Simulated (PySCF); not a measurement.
C3H9GaO3: geometry relaxation

- system: C3H9GaO3, SMILES C[O][Ga]([O]C)[O]C
- method: PBE0-D3(BJ)/ma-def2-SVP geometry optimisation, gas phase (PySCF 2.14.0)

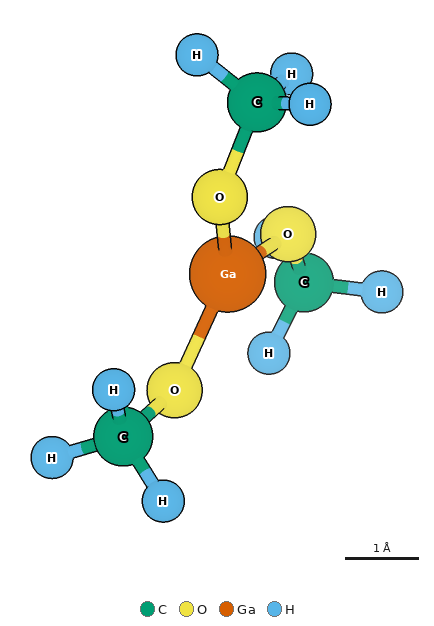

**Figure 1.** The starting structure (ball-and-stick view, seen at a tilt). Sticks mark near contacts.

The input:
```
{"job": {"xc": "PBE0", "basis": "ma-def2-SVP", "d3": "d3bj", "grid": 1, "kind": "geom"}, "charge": 0, "multiplicity": 1}
C     -0.779527     2.780618     0.091727
O      0.174902     1.741561     0.227284
Ga    -0.005067    -0.001493     0.000481
O      1.384968    -1.067369     0.233417
C      2.721212    -0.747519     0.581983
O     -1.573178    -0.679787    -0.449407
C     -1.943061    -2.028550    -0.680540
H     -1.779112     2.401916    -0.131855
H     -0.813209     3.337948     1.031221
H     -0.461423     3.444348    -0.716235
H      2.856704     0.317768     0.780776
H      2.985193    -1.312785     1.479400
H      3.376821    -1.041004    -0.241651
H     -2.773228    -2.274873    -0.013843
H     -1.121609    -2.723933    -0.495590
H     -2.265583    -2.128959    -1.719990
```

The first line tells a small driver script what to run in PySCF; the rest is the geometry in Å.

Hardware: 1 CPU thread, shared host.

Run as:
```bash
OMP_NUM_THREADS=1 python <driver script> task.json out
```

Output:
```
step   0  E = -2269.17565984  max force = 0.019213
step   1  E = -2269.17760211  max force = 0.006773
step   2  E = -2269.17781869  max force = 0.003651
step   3  E = -2269.17788086  max force = 0.001095
step   4  E = -2269.17788708  max force = 0.000270
optimisation converged
```

Trajectory as extended XYZ (Å, eV, eV/Å), 5 frames, from step=0 to step=4:
```
16
Properties=species:S:1:pos:R:3:forces:R:3 step=0 energy=-61747.41483
C    -0.7795    2.7806    0.0917    0.6143  -0.8151   0.0957
O     0.1749    1.7416    0.2273   -0.0784   0.2845  -0.0058
Ga   -0.0051   -0.0015    0.0005    0.0047   0.0082  -0.0037
O     1.3850   -1.0674    0.2334    0.2971  -0.0808   0.0608
C     2.7212   -0.7475    0.5820   -0.9880  -0.1329  -0.2297
O    -1.5732   -0.6798   -0.4494   -0.2097  -0.2265  -0.0672
C    -1.9431   -2.0286   -0.6805    0.3542   0.9371   0.1947
H    -1.7791    2.4019   -0.1319   -0.3697  -0.0707  -0.0848
H    -0.8132    3.3380    1.0312   -0.0763   0.2717   0.2094
H    -0.4614    3.4444   -0.7162    0.0110   0.2904  -0.1995
H     2.8567    0.3178    0.7808    0.1062   0.3612   0.0791
H     2.9852   -1.3128    1.4794    0.2122  -0.1373   0.2357
H     3.3768   -1.0410   -0.2417    0.3009  -0.0809  -0.1680
H    -2.7732   -2.2749   -0.0138   -0.2748  -0.1822   0.1162
H    -1.1216   -2.7239   -0.4956    0.2523  -0.2861   0.0471
H    -2.2656   -2.1290   -1.7200   -0.1560  -0.1406  -0.2798
16
Properties=species:S:1:pos:R:3:forces:R:3 step=1 energy=-61747.46768
C    -0.6709    2.7091    0.0908   -0.1243   0.2570  -0.0168
O     0.3127    1.7222    0.2335    0.0257  -0.3483  -0.0310
Ga   -0.0039   -0.0135    0.0048   -0.0028  -0.0143  -0.0002
O     1.3244   -1.1813    0.2107   -0.3422   0.1764  -0.0621
C     2.6276   -0.7849    0.5388    0.2961  -0.0391   0.0789
O    -1.6407   -0.5723   -0.4146    0.2948   0.2046   0.0913
C    -1.9585   -1.9186   -0.6344   -0.1464  -0.2380  -0.0557
H    -1.6757    2.3063   -0.1364    0.0602  -0.0017   0.0116
H    -0.7454    3.3000    1.0222   -0.0049  -0.0305  -0.0429
H    -0.3925    3.4037   -0.7237   -0.0237  -0.0375   0.0387
H     2.7300    0.3005    0.7253   -0.0331  -0.0515  -0.0188
H     2.9586   -1.3181    1.4491   -0.0075   0.0408  -0.0433
H     3.3225   -1.0558   -0.2777   -0.0304   0.0249   0.0358
H    -2.7962   -2.2148    0.0234    0.0481   0.0063  -0.0302
H    -1.1166   -2.6104   -0.4445   -0.0317   0.0492  -0.0042
H    -2.2872   -2.0643   -1.6802    0.0221   0.0015   0.0488
16
Properties=species:S:1:pos:R:3:forces:R:3 step=2 energy=-61747.47357
C    -0.6911    2.7260    0.0374   -0.0266   0.0299  -0.0079
O     0.2843    1.7253    0.1842    0.0145   0.1877   0.0164
Ga   -0.0025   -0.0062    0.0048   -0.0004   0.0111   0.0001
O     1.3275   -1.1427    0.2318    0.1726  -0.1247   0.0286
C     2.6477   -0.7781    0.5483    0.0208   0.0226   0.0192
O    -1.6178   -0.5955   -0.3895   -0.1782  -0.0862  -0.0366
C    -1.9580   -1.9440   -0.5904   -0.0043  -0.0341  -0.0234
H    -1.6958    2.3270   -0.1924    0.0344   0.0036   0.0053
H    -0.7649    3.3177    0.9670    0.0080  -0.0211  -0.0156
H    -0.4044    3.4149   -0.7771   -0.0007  -0.0241   0.0158
H     2.7681    0.3051    0.7328   -0.0069  -0.0325  -0.0101
H     2.9750   -1.3160    1.4554   -0.0167   0.0094  -0.0208
H     3.3287   -1.0601   -0.2744   -0.0273   0.0023   0.0069
H    -2.7937   -2.2216    0.0756    0.0204   0.0185  -0.0043
H    -1.1213   -2.6393   -0.3962   -0.0203   0.0274   0.0001
H    -2.2927   -2.0984   -1.6320    0.0107   0.0102   0.0263
16
Properties=species:S:1:pos:R:3:forces:R:3 step=3 energy=-61747.47526
C    -0.6887    2.7366    0.0079    0.0134  -0.0518   0.0075
O     0.2850    1.7345    0.1644   -0.0043  -0.0197  -0.0036
Ga   -0.0042   -0.0072    0.0093    0.0026  -0.0009  -0.0016
O     1.3349   -1.1455    0.2431   -0.0162   0.0177  -0.0071
C     2.6586   -0.7761    0.5420   -0.0563   0.0129   0.0062
O    -1.6294   -0.6056   -0.3681    0.0212   0.0020   0.0110
C    -1.9711   -1.9563   -0.5566    0.0356   0.0399  -0.0023
H    -1.6909    2.3363   -0.2238   -0.0104   0.0023  -0.0047
H    -0.7648    3.3309    0.9343    0.0000   0.0085   0.0071
H    -0.3962    3.4184   -0.8088    0.0049   0.0071  -0.0097
H     2.7771    0.3069    0.7193    0.0091   0.0094  -0.0012
H     2.9945   -1.3092    1.4474    0.0074  -0.0048   0.0051
H     3.3282   -1.0609   -0.2875    0.0052  -0.0063  -0.0131
H    -2.8041   -2.2250    0.1145   -0.0098  -0.0008   0.0098
H    -1.1343   -2.6480   -0.3576    0.0040  -0.0103   0.0042
H    -2.3069   -2.1179   -1.5954   -0.0063  -0.0052  -0.0072
16
Properties=species:S:1:pos:R:3:forces:R:3 step=4 energy=-61747.47543
C    -0.6799    2.7311   -0.0103    0.0046   0.0012   0.0038
O     0.2953    1.7322    0.1516   -0.0009  -0.0100  -0.0017
Ga   -0.0056   -0.0077    0.0122   -0.0021  -0.0003  -0.0011
O     1.3286   -1.1504    0.2430   -0.0128   0.0107  -0.0053
C     2.6532   -0.7734    0.5246   -0.0002  -0.0111   0.0139
O    -1.6362   -0.6005   -0.3457    0.0134   0.0043   0.0059
C    -1.9741   -1.9532   -0.5219   -0.0052   0.0046  -0.0079
H    -1.6814    2.3292   -0.2431   -0.0036  -0.0011  -0.0020
H    -0.7593    3.3295    0.9137   -0.0013   0.0027   0.0004
H    -0.3864    3.4108   -0.8287   -0.0001   0.0010  -0.0025
H     2.7709    0.3110    0.6947    0.0008   0.0050  -0.0035
H     3.0018   -1.3005    1.4292    0.0057   0.0023  -0.0013
H     3.3151   -1.0609   -0.3106    0.0008  -0.0010  -0.0051
H    -2.8058   -2.2178    0.1530   -0.0006  -0.0014   0.0033
H    -1.1359   -2.6422   -0.3183    0.0031  -0.0024   0.0035
H    -2.3122   -2.1253   -1.5586   -0.0016  -0.0046  -0.0006
```

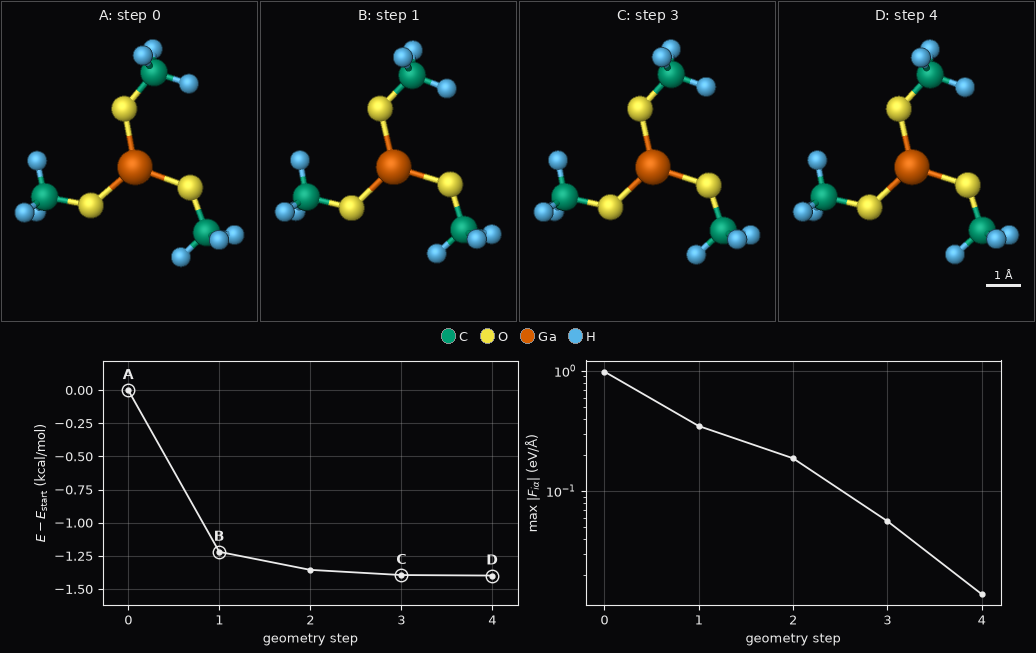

**Figure 2.** Frames of the relaxation (ball-and-stick view, seen at a tilt) above the curves, on which the letters mark them (steps are counted from 0).

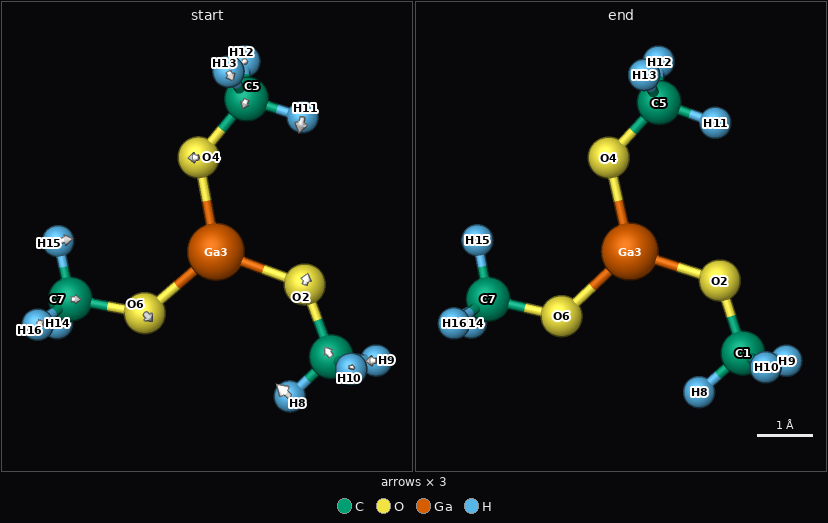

**Figure 3.** Before (left) and after (right) the relaxation, at one scale (ball-and-stick view, seen at a tilt). The white arrows give the displacements, magnified 3 times. The energy falls by 1.40 kcal/mol in 4 geometry steps. The largest force component goes from 0.99 to 0.014 eV/Å. The atom that moves furthest after the best rigid fit is H8 (0.13 Å). Largest moves by element: H 0.13 Å, O 0.08 Å, C 0.08 Å, Ga 0.01 Å. Distances before and after: C1–O2 1.417 → 1.405 Å, C1–H10 1.093 → 1.104 Å, Ga3–O4 1.767 → 1.772 Å. Among the angles that change: Ga3–O4–C5 129.6° → 124.2°, Ga3–O6–C7 129.7° → 124.7°. (Atoms are counted from 1 in the order of the input.)

Key numbers:

| quantity | value |
| --- | --- |
| outcome | converged |
| total energy | −2269.177887 hartree |
| dipole moment | 0.07 D |
| point group | C1 |
| wall time | 48 s |
| peak memory | 0.78 GiB |

Hardware used: one thread of AMD EPYC 9R45. The machine was shared with other jobs.
